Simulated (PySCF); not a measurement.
**C3H5FO2: core binding energies at several levels of theory**

How much do the core binding energies of C3H5FO2 (`F[C@@H]1COCO1`) depend on the level of theory, and what does each level cost?

The runs use PySCF 2.14.0, with density-fitted response routines of our own; the level of theory stands in each step. All values are computed, except where a source is named. Atoms count from 0, in the outputs and in this text.

## Step 1: Starting geometry

11 atoms, charge 0, multiplicity 1; geometry from: GFN2-xTB. The atoms were then displaced at random by about 0.01 Å, so the start is not that level's minimum.

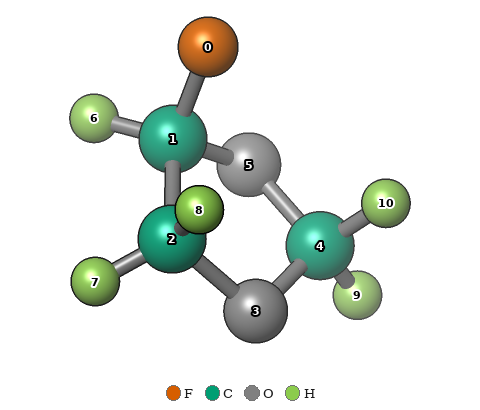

The starting geometry (fluorine orange, carbon teal, oxygen grey, hydrogen green), atoms numbered; sticks join atoms by distance.

## Step 2: Relaxing the molecule at PBE0-D3(BJ)/def2-SVP

Job settings and geometry (Å):

```
{"job": {"xc": "PBE0", "basis": "def2-SVP", "d3": "d3bj", "grid": 1, "shake": 0.01, "kind": "geom"}, "charge": 0, "multiplicity": 1}
F     -0.572570     1.724100     0.779370
C     -0.517460     0.867040    -0.292450
C     -0.941950    -0.541390     0.182900
O      0.274810    -1.308860    -0.016780
C      1.295170    -0.406950    -0.071220
O      0.783230     0.748190    -0.715270
H     -1.117720     1.304270    -1.083370
H     -1.719710    -0.967050    -0.394480
H     -1.195350    -0.490170     1.272860
H      2.113890    -0.817230    -0.640560
H      1.635780    -0.137790     0.963330
```

Run with:

```sh
> OMP_NUM_THREADS=1 python probes_run.py task.json out
```

One launch serves the whole session: the jobs run in the order shown.

Standard output:

```text
step   0  E = -366.93284556  max force = 0.050475
step   1  E = -366.93559302  max force = 0.013069
step   2  E = -366.93679112  max force = 0.004047
step   3  E = -366.93687845  max force = 0.001318
step   4  E = -366.93689155  max force = 0.000611
step   5  E = -366.93690061  max force = 0.000439
step   6  E = -366.93691753  max force = 0.001008
step   7  E = -366.93694612  max force = 0.001975
step   8  E = -366.93697359  max force = 0.002229
step   9  E = -366.93699062  max force = 0.001233
step  10  E = -366.93699803  max force = 0.000357
optimisation converged
```

Run time: 35 s. Hardware: 1 thread of Arm Neoverse V2, shared host; peak memory 0.46 GiB.

The steps of the relaxation:

| step | energy from step 0 (eV) | largest force component (eV/Å) |
| --- | --- | --- |
| 0 | 0.0000 | 2.5955 |
| 1 | -0.0748 | 0.6720 |
| 2 | -0.1074 | 0.2081 |
| 3 | -0.1097 | 0.0678 |
| 4 | -0.1101 | 0.0314 |
| 5 | -0.1103 | 0.0226 |
| 6 | -0.1108 | 0.0518 |
| 7 | -0.1116 | 0.1016 |
| 8 | -0.1123 | 0.1146 |
| 9 | -0.1128 | 0.0634 |
| 10 | -0.1130 | 0.0184 |

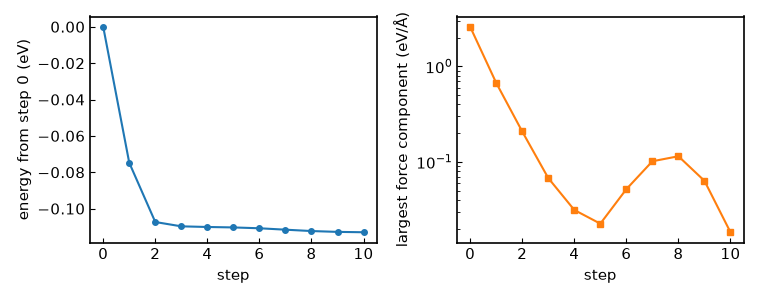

Energy and largest force along the relaxation.

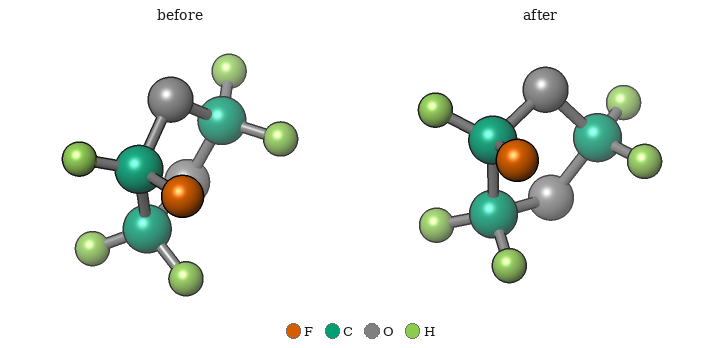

The geometry before (left) and after (right).

Distances of close pairs at the start and the end, largest changes first:

| bond | before (Å) | after (Å) | change (Å) |
| --- | --- | --- | --- |
| C2–O3 | 1.452 | 1.405 | -0.048 |
| C2–H7 | 1.058 | 1.100 | +0.041 |
| O3–C4 | 1.363 | 1.390 | +0.027 |
| C4–H9 | 1.078 | 1.099 | +0.020 |
| C1–H6 | 1.085 | 1.100 | +0.015 |
| C2–H8 | 1.120 | 1.105 | -0.015 |
| C4–H10 | 1.122 | 1.110 | -0.012 |
| C4–O5 | 1.418 | 1.409 | -0.010 |

The end geometry stands in the next job.

| at the end point | value |
| --- | --- |
| point group (found at 0.08 Å tolerance) | C1 |
| rotational constants (GHz, main isotopes) | 6.685, 3.670, 2.859 |
| dipole moment (D) | 0.97 |

## Step 3: X-ray photoelectron lines: SCAN, X2C

Job settings and geometry (Å):

```
{"job": {"kind": "xps"}, "charge": 0, "multiplicity": 1}
F     -0.485825     1.915828     0.207015
C     -0.265124     0.821688    -0.592519
C     -1.003200    -0.393134    -0.003706
O      0.021542    -1.287281     0.348282
C      1.180587    -0.524495     0.430527
O      1.057645     0.455845    -0.573459
H     -0.547584     1.106334    -1.617076
H     -1.677451    -0.879463    -0.723275
H     -1.586739    -0.057168     0.872689
H      2.058780    -1.150072     0.219901
H      1.280491    -0.039014     1.423981
```

Level: delta-SCF UKS SCAN, pcX-2 on the ionised atom, pcseg-1 elsewhere, spin-free X2C.

Standard output:

```text
ground state, core basis on atom 0 (F), 140 functions
  cycle   1  E = -367.57160667  |g| = 8.35e-01
  cycle   2  E = -367.36388744  |g| = 1.40e+00
  cycle   3  E = -367.68245435  |g| = 8.82e-02
  cycle   4  E = -367.68363735  |g| = 4.85e-02
  cycle   5  E = -367.68407387  |g| = 1.54e-02
  cycle   6  E = -367.68410847  |g| = 6.05e-03
  cycle   7  E = -367.68411732  |g| = 8.34e-04
  cycle   8  E = -367.68411611  |g| = 3.66e-04
  E(ground) = -367.69536932 Eh
hole in F 1s of atom 0
  cycle   1  E = -341.33355094  |g| = 2.58e+00
  cycle   2  E = -340.98989077  |g| = 2.30e+00
  cycle   3  E = -342.02873425  |g| = 7.08e-01
  cycle   4  E = -342.11927241  |g| = 5.20e-01
  cycle   5  E = -342.22008586  |g| = 7.14e-02
  cycle   6  E = -342.22126481  |g| = 4.67e-02
  cycle   7  E = -342.22216952  |g| = 9.75e-03
  cycle   8  E = -342.22219980  |g| = 3.43e-03
  cycle   9  E = -342.22220481  |g| = 7.16e-04
  cycle  10  E = -342.22220481  |g| = 1.50e-04
  E(ion) = -342.23998374 Eh   <S^2> = 0.7574   hole on atom = 1.000   binding energy = 692.676 eV
ground state, core basis on atom 1 (C), 140 functions
  cycle   1  E = -367.64629341  |g| = 9.54e-02
  cycle   2  E = -367.64437682  |g| = 1.34e-01
  cycle   3  E = -367.64713304  |g| = 2.07e-02
  cycle   4  E = -367.64719222  |g| = 8.44e-03
  cycle   5  E = -367.64720588  |g| = 1.50e-03
  cycle   6  E = -367.64720654  |g| = 3.37e-04
  E(ground) = -367.65628815 Eh
hole in C 1s of atom 1
  cycle   1  E = -356.26598776  |g| = 1.51e+00
  cycle   2  E = -352.54015915  |g| = 3.02e+00
  cycle   3  E = -356.35826442  |g| = 1.07e+00
  cycle   4  E = -356.74004312  |g| = 4.50e-01
  cycle   5  E = -356.80089253  |g| = 1.74e-01
  cycle   6  E = -356.80789002  |g| = 9.13e-02
  cycle   7  E = -356.81070075  |g| = 2.33e-02
  cycle   8  E = -356.81090277  |g| = 8.69e-03
  cycle   9  E = -356.81093580  |g| = 3.43e-03
  cycle  10  E = -356.81094074  |g| = 1.67e-03
  cycle  11  E = -356.81094298  |g| = 5.62e-04
  cycle  12  E = -356.81094351  |g| = 2.14e-04
  E(ion) = -356.81996100 Eh   <S^2> = 0.7733   hole on atom = 1.000   binding energy = 294.871 eV
ground state, core basis on atom 2 (C), 140 functions
  cycle   1  E = -367.64344677  |g| = 5.92e-02
  cycle   2  E = -367.64343588  |g| = 2.28e-02
  cycle   3  E = -367.64342019  |g| = 2.52e-02
  cycle   4  E = -367.64353788  |g| = 3.97e-03
  cycle   5  E = -367.64354089  |g| = 1.16e-03
  cycle   6  E = -367.64354143  |g| = 1.88e-04
  E(ground) = -367.65268868 Eh
hole in C 1s of atom 2
  cycle   1  E = -356.33185283  |g| = 1.51e+00
  cycle   2  E = -355.24695658  |g| = 2.11e+00
  cycle   3  E = -356.80834208  |g| = 4.42e-01
  cycle   4  E = -356.85622643  |g| = 2.76e-01
  cycle   5  E = -356.88216416  |g| = 6.44e-02
  cycle   6  E = -356.88348637  |g| = 2.07e-02
  cycle   7  E = -356.88364459  |g| = 9.58e-03
  cycle   8  E = -356.88367874  |g| = 4.94e-03
  cycle   9  E = -356.88369068  |g| = 1.82e-03
  cycle  10  E = -356.88369419  |g| = 9.70e-04
  cycle  11  E = -356.88369422  |g| = 5.65e-04
  cycle  12  E = -356.88369576  |g| = 1.66e-04
  E(ion) = -356.89175322 Eh   <S^2> = 0.7721   hole on atom = 1.000   binding energy = 292.820 eV
ground state, core basis on atom 3 (O), 140 functions
  cycle   1  E = -367.66930681  |g| = 9.42e-02
  cycle   2  E = -367.66907683  |g| = 4.53e-02
  cycle   3  E = -367.66894775  |g| = 5.37e-02
  cycle   4  E = -367.66944097  |g| = 4.58e-03
  cycle   5  E = -367.66944489  |g| = 1.02e-03
  cycle   6  E = -367.66944475  |g| = 3.08e-04
  E(ground) = -367.67699453 Eh
hole in O 1s of atom 3
  cycle   1  E = -347.04216617  |g| = 2.22e+00
  cycle   2  E = -346.27628843  |g| = 2.39e+00
  cycle   3  E = -347.73772246  |g| = 5.80e-01
  cycle   4  E = -347.79897859  |g| = 3.82e-01
  cycle   5  E = -347.85086797  |g| = 9.00e-02
  cycle   6  E = -347.85333909  |g| = 3.60e-02
  cycle   7  E = -347.85376632  |g| = 1.00e-02
  cycle   8  E = -347.85379297  |g| = 4.60e-03
  cycle   9  E = -347.85380231  |g| = 9.75e-04
  cycle  10  E = -347.85380298  |g| = 3.65e-04
  E(ion) = -347.86179084 Eh   <S^2> = 0.7625   hole on atom = 1.000   binding energy = 539.199 eV
ground state, core basis on atom 4 (C), 140 functions
  cycle   1  E = -367.64430911  |g| = 7.67e-02
  cycle   2  E = -367.64328132  |g| = 9.22e-02
  cycle   3  E = -367.64467428  |g| = 2.56e-02
  cycle   4  E = -367.64479082  |g| = 5.64e-03
  cycle   5  E = -367.64479523  |g| = 1.48e-03
  cycle   6  E = -367.64479534  |g| = 2.55e-04
  E(ground) = -367.65367056 Eh
hole in C 1s of atom 4
  cycle   1  E = -356.29258883  |g| = 1.50e+00
  cycle   2  E = -354.80996538  |g| = 2.33e+00
  cycle   3  E = -356.76232162  |g| = 4.35e-01
  cycle   4  E = -356.81265308  |g| = 2.71e-01
  cycle   5  E = -356.83458263  |g| = 1.12e-01
  cycle   6  E = -356.83877751  |g| = 3.00e-02
  cycle   7  E = -356.83916820  |g| = 7.86e-03
  cycle   8  E = -356.83920123  |g| = 4.87e-03
  cycle   9  E = -356.83921319  |g| = 2.78e-03
  cycle  10  E = -356.83921998  |g| = 9.25e-04
  cycle  11  E = -356.83922095  |g| = 3.25e-04
  E(ion) = -356.84659323 Eh   <S^2> = 0.7758   hole on atom = 1.000   binding energy = 294.076 eV
ground state, core basis on atom 5 (O), 140 functions
  cycle   1  E = -367.66919564  |g| = 9.56e-02
  cycle   2  E = -367.66885759  |g| = 5.45e-02
  cycle   3  E = -367.66877661  |g| = 5.94e-02
  cycle   4  E = -367.66937333  |g| = 5.15e-03
  cycle   5  E = -367.66937912  |g| = 1.02e-03
  cycle   6  E = -367.66937912  |g| = 3.08e-04
  E(ground) = -367.67653435 Eh
hole in O 1s of atom 5
  cycle   1  E = -347.03154591  |g| = 2.23e+00
  cycle   2  E = -346.12406904  |g| = 2.48e+00
  cycle   3  E = -347.67090721  |g| = 7.05e-01
  cycle   4  E = -347.77087872  |g| = 4.63e-01
  cycle   5  E = -347.84320937  |g| = 8.16e-02
  cycle   6  E = -347.84526368  |g| = 2.64e-02
  cycle   7  E = -347.84558301  |g| = 5.51e-03
  cycle   8  E = -347.84559548  |g| = 1.55e-03
  cycle   9  E = -347.84559665  |g| = 7.53e-04
  cycle  10  E = -347.84559597  |g| = 2.99e-04
  E(ion) = -347.85365321 Eh   <S^2> = 0.7627   hole on atom = 1.000   binding energy = 539.408 eV
```

It took 28 s on 1 thread of Arm Neoverse V2, shared host; peak memory 0.48 GiB.

The holes in one table. −ε is the ground-state orbital energy:

| hole | stands for | environment | ΔSCF (eV) | −ε (eV) | ⟨S²⟩ |
| --- | --- | --- | --- | --- | --- |
| F1s on F0 | F0 | fluorine on an sp3 carbon | 692.68 | 666.6 | 0.757 |
| C1s on C1 | C1 | sp3 CH bonded to F and O | 294.87 | 277.3 | 0.773 |
| C1s on C2 | C2 | sp3 CH2 bonded to O | 292.82 | 275.5 | 0.772 |
| O1s on O3 | O3 | ether oxygen | 539.20 | 517.3 | 0.763 |
| C1s on C4 | C4 | sp3 carbon bearing two oxygens | 294.08 | 276.6 | 0.776 |
| O1s on O5 | O5 | ether oxygen | 539.41 | 517.6 | 0.763 |

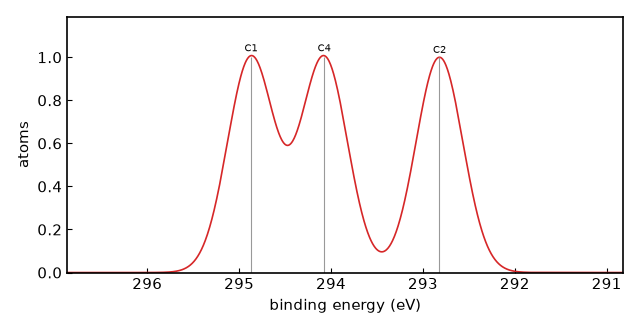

The C1s photoelectron lines, weighted by the number of atoms. Lines are broadened to a width of 0.60 eV (Gaussian).

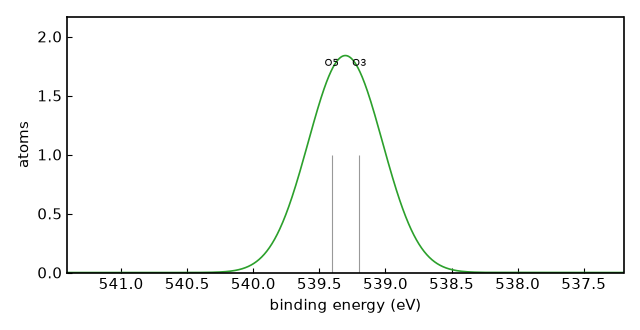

The O1s photoelectron lines, weighted by the number of atoms. Lines are broadened to a width of 0.60 eV (Gaussian).

## Step 4: Core holes by ΔSCF: B3LYP, X2C

The job, as its differences from that of step 3:

```diff
@@ -1,2 +1,2 @@
-{"job": {"kind": "xps"}, "charge": 0, "multiplicity": 1}
+{"job": {"kind": "xps", "xc": "B3LYP"}, "charge": 0, "multiplicity": 1}
 F     -0.485825     1.915828     0.207015
```

Method: delta-SCF UKS B3LYP, pcX-2 on the ionised atom, pcseg-1 elsewhere, spin-free X2C.

Standard output:

```text
ground state, core basis on atom 0 (F), 140 functions
  cycle   1  E = -367.69578029  |g| = 8.76e-01
  cycle   2  E = -367.51963175  |g| = 1.36e+00
  cycle   3  E = -367.82360569  |g| = 5.97e-02
  cycle   4  E = -367.82411831  |g| = 3.13e-02
  cycle   5  E = -367.82429681  |g| = 1.04e-02
  cycle   6  E = -367.82431383  |g| = 3.42e-03
  cycle   7  E = -367.82431658  |g| = 2.68e-04
  E(ground) = -367.82452433 Eh
hole in F 1s of atom 0
  cycle   1  E = -341.48322315  |g| = 2.60e+00
  cycle   2  E = -341.34673228  |g| = 2.21e+00
  cycle   3  E = -342.28484600  |g| = 5.22e-01
  cycle   4  E = -342.31179256  |g| = 4.28e-01
  cycle   5  E = -342.37959610  |g| = 4.02e-02
  cycle   6  E = -342.37999984  |g| = 2.37e-02
  cycle   7  E = -342.38023284  |g| = 4.62e-03
  cycle   8  E = -342.38023940  |g| = 1.39e-03
  cycle   9  E = -342.38023981  |g| = 2.62e-04
  E(ion) = -342.38041816 Eh   <S^2> = 0.7551   hole on atom = 1.000   binding energy = 692.369 eV
ground state, core basis on atom 1 (C), 140 functions
  cycle   1  E = -367.78029232  |g| = 7.49e-02
  cycle   2  E = -367.77939053  |g| = 9.82e-02
  cycle   3  E = -367.78093147  |g| = 1.08e-02
  cycle   4  E = -367.78094424  |g| = 5.02e-03
  cycle   5  E = -367.78094851  |g| = 6.93e-04
  cycle   6  E = -367.78094898  |g| = 1.61e-04
  E(ground) = -367.78098506 Eh
hole in C 1s of atom 1
  cycle   1  E = -356.40222707  |g| = 1.51e+00
  cycle   2  E = -354.43557583  |g| = 2.54e+00
  cycle   3  E = -356.76577590  |g| = 6.63e-01
  cycle   4  E = -356.89622664  |g| = 3.63e-01
  cycle   5  E = -356.93981881  |g| = 8.23e-02
  cycle   6  E = -356.94190903  |g| = 3.05e-02
  cycle   7  E = -356.94223696  |g| = 9.36e-03
  cycle   8  E = -356.94226824  |g| = 4.59e-03
  cycle   9  E = -356.94227999  |g| = 1.38e-03
  cycle  10  E = -356.94228189  |g| = 8.48e-04
  cycle  11  E = -356.94228207  |g| = 2.48e-04
  E(ion) = -356.94233980 Eh   <S^2> = 0.7616   hole on atom = 1.000   binding energy = 294.935 eV
ground state, core basis on atom 2 (C), 140 functions
  cycle   1  E = -367.77721750  |g| = 4.62e-02
  cycle   2  E = -367.77717815  |g| = 2.74e-02
  cycle   3  E = -367.77727338  |g| = 1.67e-02
  cycle   4  E = -367.77732297  |g| = 3.30e-03
  cycle   5  E = -367.77732585  |g| = 3.98e-04
  E(ground) = -367.77749463 Eh
hole in C 1s of atom 2
  cycle   1  E = -356.46862797  |g| = 1.51e+00
  cycle   2  E = -355.71968461  |g| = 1.94e+00
  cycle   3  E = -356.96400534  |g| = 3.63e-01
  cycle   4  E = -356.99888435  |g| = 2.05e-01
  cycle   5  E = -357.01343754  |g| = 3.53e-02
  cycle   6  E = -357.01390392  |g| = 9.26e-03
  cycle   7  E = -357.01394308  |g| = 2.33e-03
  cycle   8  E = -357.01394871  |g| = 1.10e-03
  cycle   9  E = -357.01394878  |g| = 7.40e-04
  cycle  10  E = -357.01394978  |g| = 1.94e-04
  E(ion) = -357.01416712 Eh   <S^2> = 0.7612   hole on atom = 1.000   binding energy = 292.885 eV
ground state, core basis on atom 3 (O), 140 functions
  cycle   1  E = -367.80263240  |g| = 6.87e-02
  cycle   2  E = -367.80244621  |g| = 4.42e-02
  cycle   3  E = -367.80260234  |g| = 3.26e-02
  cycle   4  E = -367.80277562  |g| = 3.23e-03
  cycle   5  E = -367.80277716  |g| = 5.69e-04
  cycle   6  E = -367.80277724  |g| = 1.84e-04
  E(ground) = -367.80305437 Eh
hole in O 1s of atom 3
  cycle   1  E = -347.18835533  |g| = 2.24e+00
  cycle   2  E = -346.65929844  |g| = 2.28e+00
  cycle   3  E = -347.93611487  |g| = 4.28e-01
  cycle   4  E = -347.97005908  |g| = 2.62e-01
  cycle   5  E = -347.99442675  |g| = 5.49e-02
  cycle   6  E = -347.99536318  |g| = 1.66e-02
  cycle   7  E = -347.99545561  |g| = 3.61e-03
  cycle   8  E = -347.99545930  |g| = 1.66e-03
  cycle   9  E = -347.99546011  |g| = 3.33e-04
  E(ion) = -347.99566457 Eh   <S^2> = 0.7572   hole on atom = 1.000   binding energy = 538.987 eV
ground state, core basis on atom 4 (C), 140 functions
  cycle   1  E = -367.77841219  |g| = 5.99e-02
  cycle   2  E = -367.77797900  |g| = 6.67e-02
  cycle   3  E = -367.77873637  |g| = 1.47e-02
  cycle   4  E = -367.77876795  |g| = 5.40e-03
  cycle   5  E = -367.77877544  |g| = 5.59e-04
  cycle   6  E = -367.77877412  |g| = 2.35e-04
  E(ground) = -367.77889817 Eh
hole in C 1s of atom 4
  cycle   1  E = -356.42867834  |g| = 1.51e+00
  cycle   2  E = -355.46644888  |g| = 2.08e+00
  cycle   3  E = -356.92203434  |g| = 3.47e-01
  cycle   4  E = -356.96141973  |g| = 1.47e-01
  cycle   5  E = -356.96868229  |g| = 5.13e-02
  cycle   6  E = -356.96961144  |g| = 1.58e-02
  cycle   7  E = -356.96971116  |g| = 3.81e-03
  cycle   8  E = -356.96971808  |g| = 2.15e-03
  cycle   9  E = -356.96972072  |g| = 8.47e-04
  cycle  10  E = -356.96972105  |g| = 2.62e-04
  E(ion) = -356.96980217 Eh   <S^2> = 0.7622   hole on atom = 1.000   binding energy = 294.130 eV
ground state, core basis on atom 5 (O), 140 functions
  cycle   1  E = -367.80260852  |g| = 6.83e-02
  cycle   2  E = -367.80244103  |g| = 4.27e-02
  cycle   3  E = -367.80255062  |g| = 3.40e-02
  cycle   4  E = -367.80273647  |g| = 3.44e-03
  cycle   5  E = -367.80273869  |g| = 5.63e-04
  cycle   6  E = -367.80273839  |g| = 1.60e-04
  E(ground) = -367.80263879 Eh
hole in O 1s of atom 5
  cycle   1  E = -347.17953727  |g| = 2.24e+00
  cycle   2  E = -346.56368565  |g| = 2.34e+00
  cycle   3  E = -347.90160379  |g| = 5.10e-01
  cycle   4  E = -347.94720990  |g| = 3.43e-01
  cycle   5  E = -347.98712429  |g| = 4.98e-02
  cycle   6  E = -347.98787902  |g| = 1.37e-02
  cycle   7  E = -347.98796144  |g| = 2.62e-03
  cycle   8  E = -347.98796401  |g| = 1.41e-03
  cycle   9  E = -347.98796436  |g| = 4.26e-04
  E(ion) = -347.98796978 Eh   <S^2> = 0.7573   hole on atom = 1.000   binding energy = 539.185 eV
```

Run time: 30 s. Hardware: 1 thread of Arm Neoverse V2, shared host; peak memory 0.55 GiB.

Binding energies by hole, beside the orbital energy of the ground state; the difference holds orbital relaxation and, for a density functional, its self-interaction error:

| hole | stands for | environment | ΔSCF (eV) | −ε (eV) | ⟨S²⟩ |
| --- | --- | --- | --- | --- | --- |
| F1s on F0 | F0 | fluorine on an sp3 carbon | 692.37 | 672.1 | 0.755 |
| C1s on C1 | C1 | sp3 CH bonded to F and O | 294.93 | 280.7 | 0.762 |
| C1s on C2 | C2 | sp3 CH2 bonded to O | 292.89 | 278.8 | 0.761 |
| O1s on O3 | O3 | ether oxygen | 538.99 | 521.6 | 0.757 |
| C1s on C4 | C4 | sp3 carbon bearing two oxygens | 294.13 | 279.9 | 0.762 |
| O1s on O5 | O5 | ether oxygen | 539.18 | 521.8 | 0.757 |

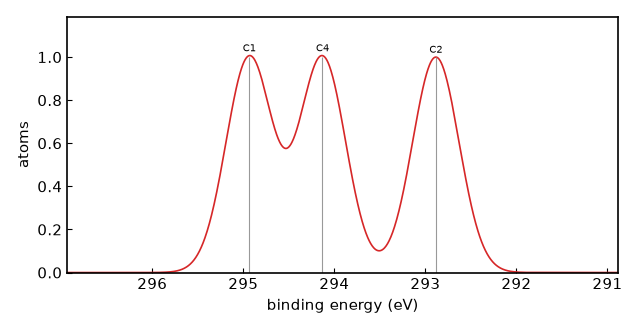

The C1s photoelectron lines, weighted by the number of atoms. Lines are broadened to a width of 0.60 eV (Gaussian).

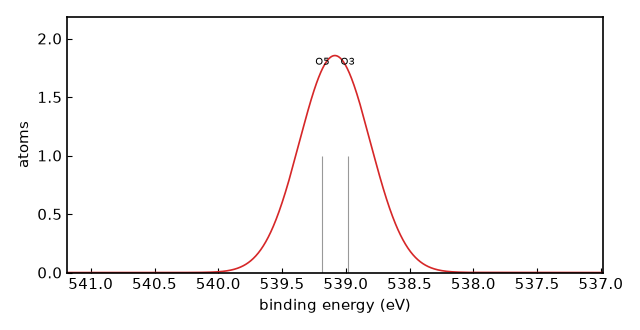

The O1s photoelectron lines, weighted by the number of atoms. Lines are broadened to a width of 0.60 eV (Gaussian).

[end of part 1 of 4]
